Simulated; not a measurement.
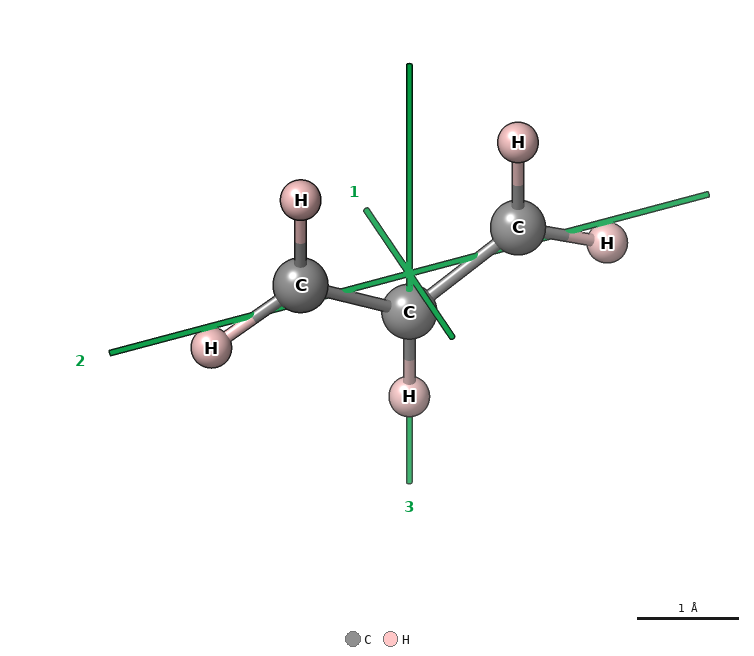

The three principal axes of inertia are drawn and numbered. Depth is shown by fading: the farther an atom, the more it takes the colour of the background. The species has charge +1 and is a spin singlet. Computed geometry: PBE0-D4/def2-TZVP optimisation. No frequency run is at hand to confirm it as a minimum. Masses are those of the most abundant isotopes; constants are for the rigid equilibrium geometry.

Q: Which line is the a axis (least moment of inertia), which b and which c?

A: a is line 2, b is line 3, c is line 1; the moments are 10.1, 45.4, 55.5 u Å².

Q: Classify the rotor and give the rotational constants (cm⁻¹).

A: An asymmetric top (C2v): A = 1.67, B = 0.371, C = 0.304 cm⁻¹. Ray's parameter κ is −0.90, close to the prolate limit.

The PBE0-D4/def2-TZVP relaxation behind this (8 atoms in its input) took 7 s of wall time on 2 threads of Intel Xeon Platinum 8488C. The host was shared with other jobs. The program was a development build.
